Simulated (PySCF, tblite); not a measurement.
# C5H28GeO3Si4, a solvent cluster: infrared bands, NMR shifts and interaction energy

Aim: the infrared bands, NMR shifts and interaction energy of `C[CH2][GeH2][Si]([SiH3])([SiH3])[SiH3]` with 3 × `CO`.

Programs: tblite 0.8.0 and PySCF 2.14.0. All values are calculated, for the isolated system unless a continuum is named. Atoms count from 0, parts from 1.

## 1. Starting point

41 atoms, charge 0, multiplicity 1; geometry: rigid parts in contact. Parts: 1 = atoms 0–22, `C[CH2][GeH2][Si]([SiH3])([SiH3])[SiH3]`, charge 0; 2 = atoms 23–28, `CO`, charge 0; 3 = atoms 29–34, `CO`, charge 0; 4 = atoms 35–40, `CO`, charge 0.

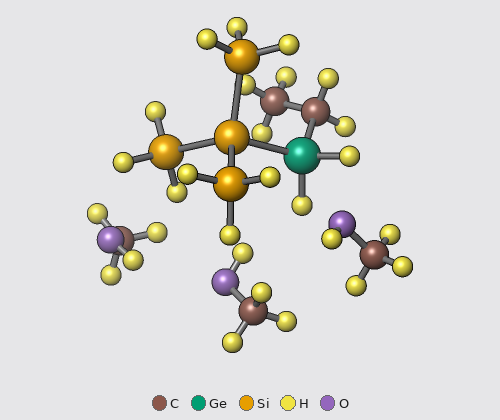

The starting geometry (carbon brown, germanium teal, silicon amber, hydrogen yellow, oxygen purple).

## 2. Bringing the parts together with GFN2-xTB

The job: settings as JSON, then the geometry in Å.

```
{"job": {"kind": "dock", "xc": "GFN2-xTB", "basis": "xTB"}, "charge": 0, "multiplicity": 1, "parts": [{"atoms": "0-22", "charge": 0, "multiplicity": 1}, {"atoms": "23-28", "charge": 0, "multiplicity": 1}, {"atoms": "29-34", "charge": 0, "multiplicity": 1}, {"atoms": "35-40", "charge": 0, "multiplicity": 1}]}
C     -0.045904    -2.602778     1.329553
C     -0.959056    -1.527399     1.896466
Ge    -1.541341    -0.084255     0.642368
Si     0.232282     0.944315    -0.630381
Si    -0.610407     2.840491    -1.714529
Si     1.039559    -0.675519    -2.138573
Si     1.781544     1.479755     1.036409
H      0.203738    -3.330873     2.101428
H     -0.528169    -3.133618     0.509834
H      0.883490    -2.169428     0.962416
H     -1.860077    -1.991983     2.302581
H     -0.460940    -1.038398     2.736332
H     -2.382574     0.783002     1.552759
H     -2.633672    -0.743518    -0.216676
H     -1.127035     3.915746    -0.864631
H      0.449724     3.457989    -2.524067
H     -1.696662     2.533096    -2.654598
H      1.663219    -0.060882    -3.310313
H     -0.070078    -1.517451    -2.567397
H      2.037134    -1.555982    -1.522577
H      1.208400     2.188396     2.183933
H      2.417033     0.283060     1.599502
H      2.867315     2.321124     0.528693
C     -3.939667    -0.476647    -3.255792
O     -2.872059    -1.393122    -3.220089
H     -3.644937     0.491993    -2.839175
H     -4.212302    -0.352005    -4.302301
H     -4.809048    -0.851501    -2.703924
H     -2.590882    -1.482687    -2.300881
C     -0.220014    -4.440710    -4.383983
O      0.060095    -3.101456    -4.705311
H     -0.815632    -4.928134    -5.164566
H      0.735322    -4.958348    -4.307290
H     -0.748989    -4.518838    -3.429302
H     -0.758440    -2.593159    -4.657384
C     -4.851619     2.033461     0.115925
O     -3.565328     2.585134    -0.063158
H     -5.198935     1.539175    -0.797652
H     -4.762782     1.291026     0.908400
H     -5.578812     2.792657     0.418811
H     -3.627558     3.360050    -0.632773
```

With the program's defaults for keys left out, this is: GFN2-xTB search for minima from random contacts, gas phase.

Run with:

```
> OMP_NUM_THREADS=1 python cluster_run.py task.json out
```

This one command runs all jobs of the session in turn.

The log of the run:

```text
step      E/eV     max force
  0   -1249.79548    0.130
  1   -1249.79686    0.096
  2   -1249.80035    0.108
  3   -1249.80124    0.117
  4   -1249.80450    0.103
  5   -1249.80639    0.096
  6   -1249.80929    0.126
  7   -1249.81190    0.120
  8   -1249.81453    0.122
  9   -1249.81709    0.144
 10   -1249.82032    0.200
 11   -1249.82429    0.250
 12   -1249.82864    0.234
 13   -1249.83227    0.141
 14   -1249.83522    0.148
 15   -1249.83875    0.187
 16   -1249.84351    0.249
 17   -1249.84867    0.255
 18   -1249.85336    0.175
 19   -1249.85775    0.146
 20   -1249.86309    0.212
 21   -1249.87168    0.372
 22   -1249.88432    0.481
 23   -1249.89811    0.430
 24   -1249.90925    0.259
 25   -1249.91516    0.155
 26   -1249.91745    0.186
 27   -1249.92016    0.153
 28   -1249.92231    0.086
 29   -1249.92576    0.120
 30   -1249.92735    0.132
 31   -1249.93061    0.116
 32   -1249.93271    0.117
 33   -1249.93549    0.146
 34   -1249.93833    0.157
 35   -1249.94152    0.135
 36   -1249.94501    0.114
 37   -1249.94915    0.157
 38   -1249.95393    0.218
 39   -1249.95895    0.217
 40   -1249.96471    0.143
 41   -1249.96904    0.117
 42   -1249.97232    0.152
 43   -1249.97543    0.174
 44   -1249.97843    0.148
 45   -1249.98138    0.120
 46   -1249.98389    0.141
 47   -1249.98694    0.130
 48   -1249.99162    0.167
 49   -1249.99501    0.173
 50   -1249.99937    0.150
 51   -1250.00372    0.149
 52   -1250.00752    0.144
 53   -1250.01091    0.167
 54   -1250.01402    0.131
 55   -1250.01724    0.127
 56   -1250.02006    0.094
 57   -1250.02264    0.104
 58   -1250.02553    0.128
 59   -1250.03015    0.170
 60   -1250.03489    0.142
 61   -1250.03899    0.098
 62   -1250.04210    0.115
 63   -1250.04545    0.118
 64   -1250.04941    0.129
 65   -1250.05314    0.113
 66   -1250.05617    0.094
 67   -1250.05894    0.116
 68   -1250.06166    0.118
 69   -1250.06457    0.150
 70   -1250.06752    0.112
 71   -1250.07060    0.102
 72   -1250.07297    0.110
 73   -1250.07779    0.146
 74   -1250.08212    0.136
 75   -1250.08600    0.095
 76   -1250.08865    0.088
 77   -1250.09073    0.089
 78   -1250.09273    0.103
 79   -1250.09441    0.094
 80   -1250.09578    0.059
 81   -1250.09686    0.054
 82   -1250.09784    0.076
 83   -1250.09881    0.076
 84   -1250.09963    0.051
 85   -1250.10020    0.040
 86   -1250.10066    0.037
 87   -1250.10109    0.041
 88   -1250.10150    0.038
 89   -1250.10187    0.034
 90   -1250.10223    0.034
 91   -1250.10265    0.049
 92   -1250.10318    0.066
 93   -1250.10379    0.064
 94   -1250.10443    0.053
 95   -1250.10505    0.053
 96   -1250.10560    0.050
 97   -1250.10605    0.042
 98   -1250.10648    0.039
 99   -1250.10697    0.041
100   -1250.10765    0.061
101   -1250.10849    0.065
102   -1250.10936    0.054
103   -1250.11005    0.046
104   -1250.11066    0.047
105   -1250.11123    0.052
106   -1250.11185    0.048
107   -1250.11241    0.048
108   -1250.11297    0.045
109   -1250.11354    0.042
110   -1250.11417    0.045
111   -1250.11480    0.052
112   -1250.11541    0.051
113   -1250.11598    0.044
114   -1250.11657    0.049
115   -1250.11723    0.051
116   -1250.11793    0.049
117   -1250.11860    0.054
118   -1250.11927    0.048
119   -1250.11996    0.048
120   -1250.12073    0.054
121   -1250.12152    0.068
122   -1250.12236    0.080
123   -1250.12331    0.083
124   -1250.12469    0.080
125   -1250.12647    0.093
126   -1250.12851    0.111
127   -1250.13060    0.104
128   -1250.13271    0.095
129   -1250.13428    0.105
130   -1250.13618    0.115
131   -1250.13777    0.096
132   -1250.13957    0.069
133   -1250.14060    0.074
134   -1250.14209    0.069
135   -1250.14327    0.077
136   -1250.14454    0.068
137   -1250.14587    0.071
138   -1250.14721    0.071
139   -1250.14819    0.083
140   -1250.14934    0.057
141   -1250.15041    0.052
142   -1250.15138    0.062
143   -1250.15247    0.073
144   -1250.15345    0.063
145   -1250.15417    0.065
146   -1250.15481    0.039
147   -1250.15541    0.043
148   -1250.15591    0.051
149   -1250.15638    0.045
150   -1250.15686    0.044
151   -1250.15741    0.058
152   -1250.15804    0.067
153   -1250.15874    0.059
154   -1250.15954    0.061
155   -1250.16050    0.054
156   -1250.16153    0.077
157   -1250.16270    0.087
158   -1250.16419    0.084
159   -1250.16563    0.082
160   -1250.16679    0.075
161   -1250.16754    0.047
162   -1250.16813    0.039
163   -1250.16873    0.045
164   -1250.16934    0.044
165   -1250.16985    0.036
166   -1250.17030    0.037
167   -1250.17095    0.038
168   -1250.17175    0.048
169   -1250.17270    0.062
170   -1250.17372    0.059
171   -1250.17482    0.071
172   -1250.17602    0.103
173   -1250.17714    0.091
174   -1250.17889    0.070
175   -1250.18061    0.064
176   -1250.18162    0.059
177   -1250.18308    0.072
178   -1250.18428    0.083
179   -1250.18571    0.093
180   -1250.18662    0.121
181   -1250.18832    0.079
182   -1250.19002    0.070
183   -1250.19166    0.085
184   -1250.19340    0.084
185   -1250.19497    0.084
186   -1250.19684    0.080
187   -1250.19838    0.087
188   -1250.19984    0.086
189   -1250.20143    0.105
190   -1250.20300    0.077
191   -1250.20442    0.093
192   -1250.20531    0.075
193   -1250.20640    0.068
194   -1250.20727    0.049
195   -1250.20796    0.053
196   -1250.20889    0.063
197   -1250.20967    0.068
198   -1250.21042    0.052
199   -1250.21131    0.059
200   -1250.21237    0.060
201   -1250.21237    0.060
202   -1250.22418    0.123
203   -1250.23371    0.190
204   -1250.24283    0.224
205   -1250.24619    0.234
206   -1250.25165    0.209
207   -1250.25310    0.187
208   -1250.25702    0.205
209   -1250.25864    0.242
210   -1250.25750    0.378
211   -1250.25507    0.359
212   -1250.26059    0.289
213   -1250.26464    0.287
214   -1250.25420    0.497
215   -1250.26658    0.157
216   -1250.26695    0.376
217   -1250.26845    0.329
218   -1250.26727    0.275
219   -1250.27100    0.201
220   -1250.27114    0.549
221   -1250.27567    0.129
222   -1250.27461    0.202
223   -1250.27984    0.125
224   -1250.28028    0.285
225   -1250.28384    0.203
226   -1250.28792    0.196
227   -1250.29222    0.206
228   -1250.29722    0.275
229   -1250.30196    0.257
230   -1250.30490    0.243
231   -1250.31040    0.240
232   -1250.31633    0.278
233   -1250.32267    0.261
234   -1250.32749    0.240
235   -1250.33377    0.384
236   -1250.33882    0.305
237   -1250.34197    0.207
238   -1250.33012    0.538
239   -1250.32950    0.458
240   -1250.33812    0.318
241   -1250.34604    0.280
242   -1250.31101    0.611
243   -1250.33872    0.253
244   -1250.34799    0.254
245   -1250.34191    0.378
246   -1250.35076    0.264
247   -1250.34267    0.465
248   -1250.35519    0.294
249   -1250.34636    0.355
250   -1250.35600    0.288
251   -1250.34283    0.340
252   -1250.35954    0.140
253   -1250.35112    0.300
254   -1250.36195    0.114
255   -1250.35321    0.286
256   -1250.36276    0.069
257   -1250.35372    0.376
258   -1250.36405    0.063
259   -1250.36325    0.152
260   -1250.36521    0.034
261   -1250.36533    0.126
262   -1250.36733    0.064
263   -1250.36669    0.163
264   -1250.37021    0.117
265   -1250.36489    0.265
266   -1250.37183    0.090
267   -1250.36918    0.213
268   -1250.37308    0.057
269   -1250.36844    0.234
270   -1250.37377    0.066
271   -1250.36873    0.225
272   -1250.37489    0.041
273   -1250.37480    0.121
274   -1250.37617    0.056
275   -1250.37698    0.086
276   -1250.37815    0.109
277   -1250.37914    0.116
278   -1250.38030    0.130
279   -1250.38008    0.163
280   -1250.38191    0.136
281   -1250.37970    0.209
282   -1250.37970    0.209
283   -1250.38782    0.112
284   -1250.38801    0.310
285   -1250.38848    0.248
286   -1250.38557    0.260
287   -1250.39036    0.252
288   -1250.39403    0.139
289   -1250.39351    0.251
290   -1250.39791    0.228
291   -1250.39838    0.286
292   -1250.40303    0.113
293   -1250.40333    0.464
294   -1250.40690    0.389
295   -1250.40680    0.336
296   -1250.39956    0.425
297   -1250.40849    0.393
298   -1250.40838    0.302
299   -1250.41222    0.220
300   -1250.40758    0.350
301   -1250.41291    0.215
302   -1250.40899    0.410
303   -1250.41621    0.244
304   -1250.40796    0.503
305   -1250.41817    0.039
306   -1250.41854    0.099
307   -1250.41935    0.060
308   -1250.42029    0.088
309   -1250.42084    0.095
310   -1250.42151    0.056
311   -1250.42150    0.067
312   -1250.42205    0.033
313   -1250.42189    0.064
314   -1250.42235    0.041
315   -1250.42232    0.050
316   -1250.42268    0.033
317   -1250.42275    0.032
318   -1250.42293    0.030
319   -1250.42289    0.089
320   -1250.42315    0.030
321   -1250.42316    0.032
322   -1250.42324    0.041
323   -1250.42334    0.025
324   -1250.42335    0.029
325   -1250.42349    0.019
326   -1250.42352    0.027
327   -1250.42360    0.017
328   -1250.42366    0.016
329   -1250.42370    0.010

distinct minima (kcal/mol above the one taken): 0.00 5.36 5.82
binding energy -23.868 kcal/mol
```

It took 3.1 min on 1 thread of Arm Neoverse N1, shared host.

The steps of the relaxation:

| step | energy from step 0 (eV) | largest force (eV/Å) |
| --- | --- | --- |
| 0 | 0.0000 | 0.1299 |
| 13 | -0.0368 | 0.1407 |
| 26 | -0.1220 | 0.1871 |
| 39 | -0.1635 | 0.2171 |
| 52 | -0.2120 | 0.1435 |
| 65 | -0.2577 | 0.1131 |
| 78 | -0.2973 | 0.1039 |
| 91 | -0.3072 | 0.0491 |
| 104 | -0.3152 | 0.0474 |
| 117 | -0.3231 | 0.0539 |
| 130 | -0.3407 | 0.1151 |
| 143 | -0.3570 | 0.0729 |
| 156 | -0.3661 | 0.0764 |
| 169 | -0.3772 | 0.0620 |
| 182 | -0.3945 | 0.0702 |
| 195 | -0.4125 | 0.0528 |
| 208 | -0.4615 | 0.2054 |
| 221 | -0.4802 | 0.1292 |
| 234 | -0.5320 | 0.2403 |
| 247 | -0.5472 | 0.4655 |
| 260 | -0.5697 | 0.0334 |
| 273 | -0.5793 | 0.1214 |
| 286 | -0.5901 | 0.2597 |
| 299 | -0.6167 | 0.2197 |
| 312 | -0.6266 | 0.0332 |
| 325 | -0.6280 | 0.0192 |
| 329 | -0.6282 | 0.0094 |

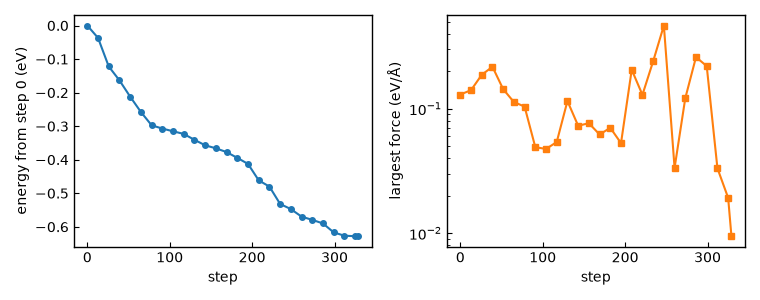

Energy and force, step by step.

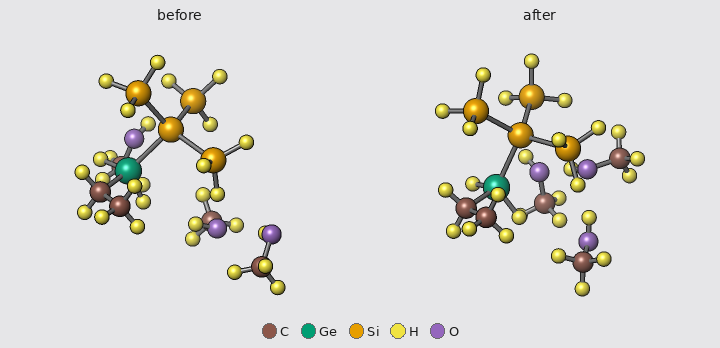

The geometry before (left) and after (right).

Close pairs (by a distance rule), those that changed most:

| bond | before (Å) | after (Å) | change (Å) |
| --- | --- | --- | --- |
| Ge2–H13 | 1.538 | 1.511 | -0.027 |
| Ge2–H12 | 1.513 | 1.530 | +0.017 |
| Ge2–Si3 | 2.413 | 2.396 | -0.017 |
| Si3–Si5 | 2.356 | 2.340 | -0.015 |
| Si3–Si6 | 2.338 | 2.351 | +0.013 |
| C35–O36 | 1.411 | 1.420 | +0.009 |
| Si5–H19 | 1.466 | 1.475 | +0.009 |
| O30–H34 | 0.965 | 0.973 | +0.008 |

Contacts between the parts in the structure taken on (a selection, picked against the atoms' radii; other short pairs can be missing):

| atoms | distance (Å) | kind (by distance and angle) | angle (°) |
| --- | --- | --- | --- |
| H28···O36 | 1.83 | hydrogen bond | 175 |
| H34···O24 | 1.88 | hydrogen bond | 162 |
| Si5···O24 | 2.81 | tetrel bond | 176 |
| Ge2···O36 | 3.03 | tetrel bond | 166 |
| Si3···O24 | 3.16 | tetrel bond | 170 |
| H38···O30 | 2.38 | weak hydrogen bond | 160 |
| Si4···O36 | 3.34 | tetrel bond | 170 |

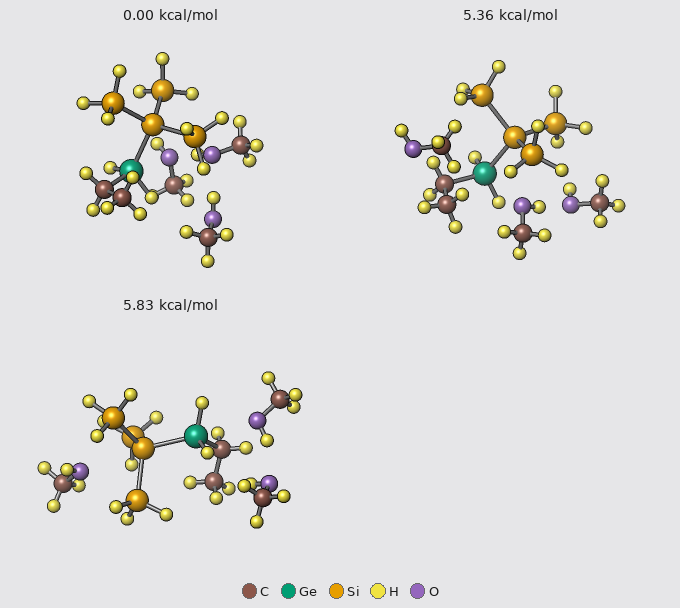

The minima found from 3 starts, with xTB energies counted from the lowest.

## 3. Harmonic vibrations: GFN2-xTB

The job: settings as JSON, then the geometry in Å.

```
{"job": {"kind": "ir", "xc": "GFN2-xTB", "basis": "xTB"}, "charge": 0, "multiplicity": 1, "parts": [{"atoms": "0-22", "charge": 0, "multiplicity": 1}, {"atoms": "23-28", "charge": 0, "multiplicity": 1}, {"atoms": "29-34", "charge": 0, "multiplicity": 1}, {"atoms": "35-40", "charge": 0, "multiplicity": 1}]}
C     -0.366858    -2.950785     1.196592
C     -1.432821    -2.012235     1.743290
Ge    -1.952960    -0.619339     0.410861
Si    -0.027905     0.716838    -0.091025
Si    -0.680258     2.884766    -0.680316
Si     1.284908    -0.404033    -1.671520
Si     1.104353     0.885662     1.962322
H     -0.098557    -3.715732     1.925303
H     -0.725852    -3.452337     0.298393
H      0.536542    -2.400000     0.934148
H     -2.308109    -2.595617     2.036994
H     -1.059000    -1.534447     2.651452
H     -3.119273     0.109447     1.080643
H     -2.664061    -1.403327    -0.668133
H     -1.840832     3.375896     0.079577
H      0.401294     3.837790    -0.412422
H     -1.044628     3.115894    -2.083962
H      1.703633     0.446721    -2.786363
H      0.731850    -1.649269    -2.202759
H      2.543560    -0.804916    -1.014679
H      0.224456     1.224291     3.087362
H      1.805687    -0.340108     2.359722
H      2.126262     1.937017     1.917450
C     -1.011567     0.803105    -4.281502
O     -1.110606     0.194870    -3.013435
H     -0.862093     1.882525    -4.192936
H     -0.147108     0.367043    -4.779188
H     -1.905606     0.610387    -4.881005
H     -1.870318     0.575006    -2.539871
C     -2.150836    -3.370725    -3.098287
O     -2.673597    -2.111575    -3.431064
H     -1.842573    -3.412176    -2.047041
H     -2.943233    -4.100287    -3.262033
H     -1.292976    -3.631081    -3.728138
H     -1.978440    -1.445088    -3.290962
C     -4.506857     0.454838    -2.111738
O     -3.357132     1.132652    -1.626657
H     -5.064524     1.085875    -2.808946
H     -4.155107    -0.437062    -2.626769
H     -5.157184     0.154845    -1.288047
H     -3.637338     1.917401    -1.145863
```

With the program's defaults for keys left out, this is: GFN2-xTB harmonic vibrations, gas phase.

The log of the run:

```text
mode    cm-1     km/mol
  1      22.1      0.40
  2      32.9      1.72
  3      40.6      1.35
  4      44.8      1.43
  5      52.5      1.67
  6      54.2      1.34
  7      62.0      3.82
  8      63.2      3.17
  9      69.3      1.85
 10      73.7      3.58
 11      76.4      0.20
 12      82.4      2.31
 13      85.0      2.39
 14      87.6      9.40
 15      96.6      3.85
 16     102.5      0.85
 17     104.6      1.57
 18     107.7      5.84
 19     111.7      1.86
 20     115.8      2.24
 21     124.9      2.40
 22     128.1      6.17
 23     132.2      2.30
 24     139.9      1.69
 25     148.6      5.63
 26     159.2      0.22
 27     204.4      1.05
 28     222.2      1.34
 29     224.6      0.82
 30     231.0      2.83
 31     243.5      3.10
 32     254.2     11.19
 33     320.6     10.08
 34     359.7     22.06
 35     383.8      5.47
 36     388.6      9.22
 37     395.2      6.16
 38     403.9     60.49
 39     411.3     40.77
 40     432.2      0.44
 41     459.8      7.51
 42     476.5      1.42
 43     486.0      1.02
 44     534.4     23.82
 45     587.8    249.40
 46     625.4    101.41
 47     665.8    174.20
 48     687.6     58.89
 49     747.9    579.06
 50     753.0    884.86
 51     757.9    946.85
 52     799.9     97.12
 53     820.0     64.88
 54     827.6     78.46
 55     830.5    135.89
 56     837.2    233.15
 57     847.5    185.60
 58     861.7    160.90
 59     872.7    319.79
 60     962.3     31.08
 61    1007.7      6.02
 62    1032.4    155.80
 63    1056.4    138.75
 64    1060.9     80.59
 65    1066.4      5.15
 66    1069.1      3.89
 67    1091.0      7.52
 68    1107.6     11.67
 69    1134.3      1.75
 70    1140.3      1.14
 71    1141.9      2.23
 72    1239.6      7.29
 73    1263.9      2.34
 74    1291.0     92.49
 75    1316.8     75.35
 76    1349.9     89.14
 77    1411.8      0.57
 78    1413.0      0.20
 79    1417.0      3.41
 80    1418.8      0.34
 81    1470.7     10.47
 82    1479.3      4.67
 83    1479.5      6.99
 84    1481.8      4.77
 85    1485.6      1.37
 86    1486.6      1.17
 87    1491.8      0.53
 88    1506.8      1.65
 89    1513.6      1.77
 90    1764.6    512.07
 91    1927.8    463.75
 92    2138.0    256.94
 93    2162.8    232.91
 94    2194.2    279.79
 95    2201.3    399.91
 96    2205.4    128.35
 97    2211.3    132.67
 98    2220.6    332.38
 99    2232.4    377.33
100    2245.0    365.10
101    2906.4     69.95
102    2929.7     45.15
103    2941.9     56.73
104    2950.9     36.65
105    2956.4     46.35
106    2959.6     31.35
107    2963.1     52.23
108    2977.9     27.79
109    2992.0     97.32
110    2994.9     52.05
111    3007.5     23.58
112    3018.4     38.20
113    3031.6     13.72
114    3036.9      1.60
115    3345.8    230.72
116    3376.1    251.73
117    3560.7     16.46
```

Wall time 18 s (1 thread of Arm Neoverse N1, shared host); peak memory 0.19 GiB.

The strongest bands and the atoms that carry them:

| cm⁻¹ | km/mol | atoms |
| --- | --- | --- |
| 748 | 579.1 | H18 19 %, H17 18 %, H13 13 % |
| 753 | 884.9 | H21 12 %, H20 12 %, H22 10 %, H13 10 % |
| 758 | 946.9 | H14 17 %, H15 17 %, H16 15 % |
| 1765 | 512.1 | H12 92 % |
| 1928 | 463.8 | H13 92 % |
| 2201 | 399.9 | H20 87 % |

Strongest bands of the parts alone (cm⁻¹, km/mol): part 1: 744 (1065), 748 (1077), 2242 (876); part 2: 374 (152), 1031 (86), 2919 (68); part 3: 374 (152), 1031 (86), 2919 (68); part 4: 374 (152), 1031 (86), 2919 (68). Tight-binding stretches of bonds to Ge, As and heavier atoms can be hundreds of cm⁻¹ off.

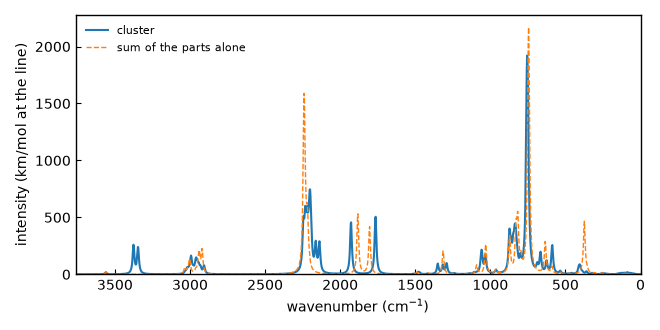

Infrared spectrum, unscaled, lines 14 cm⁻¹ wide, with the parts alone dashed.

On forming the cluster at 298.15 K and 1 atm (harmonic, kcal/mol): zero-point energy +3.73, all enthalpy terms beyond the electronic energy +4.07, −TΔS +33.59.

(Part 1 of 3 ends here.)
